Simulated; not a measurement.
# Atoms in MoTe₂

MoTe₂ in the tetragonal space group P4₂/mnm; a = 6.681 Å and c = 3.610 Å. This is the relaxed structure, by PBE.

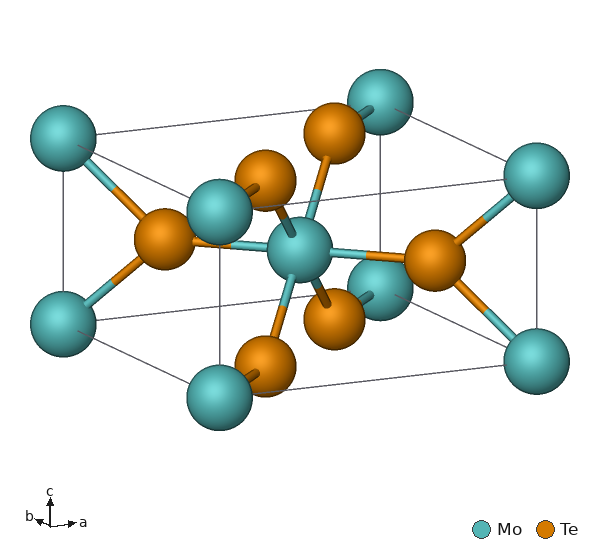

An atom on a face belongs half to this cell, one on an edge a quarter and one at a corner an eighth, since the neighbouring cells share it. That gives:

| element | place | drawn | share of each | atoms |
| --- | --- | --- | --- | --- |
| Mo | at a corner | 8 | 1/8 | 1 |
| Mo | inside | 1 | 1 | 1 |
| Te | on a face | 4 | 1/2 | 2 |
| Te | inside | 2 | 1 | 2 |

So the cell holds 2 Mo and 4 Te, which is two formula units of MoTe₂.

Its volume is 161.15 Å³ and the atoms in it weigh 702.30 u, so the density is 702.30 × 1.6605 / 161.15 = 7.24 g/cm³.

This arrangement was built for the calculation; it isn't taken from a measured crystal.

The run (cell relaxation, PBE, Te2Mo, 6 atoms, k-mesh 6×6×10, cutoff 420 eV) took 31 s on 4 threads of Arm Neoverse V2, shared host.
